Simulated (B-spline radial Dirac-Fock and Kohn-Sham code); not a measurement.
Neutral Es in the configuration [Rn] 5f11 7s1 7p1, which is not the ground configuration. Computed with a radial B-spline solver: the impulse approximation on the Dirac–Fock momentum density (average of configuration).

Before looking at the plot, say what to expect. Its caption: The total Compton profile J(pz).

J(0) = 13.3 a.u.⁻¹; the profile falls to half at pz ≈ 1.6 a.u. and is 5.93 at 2 a.u. and 3.32 at 4 a.u. Its area over all pz is the number of electrons, 99.

The computed plot:

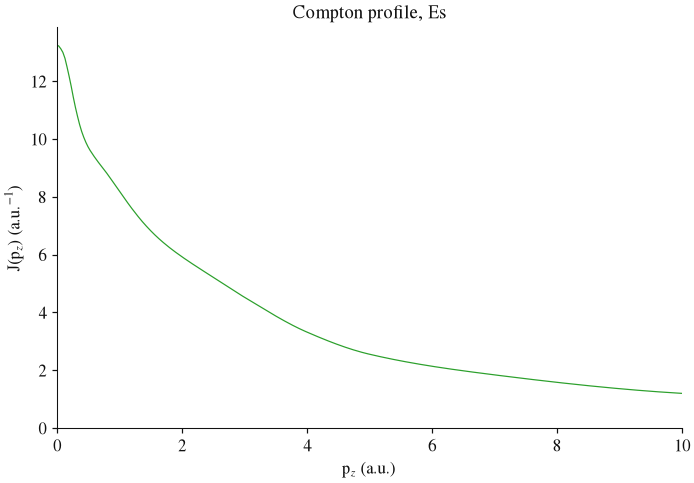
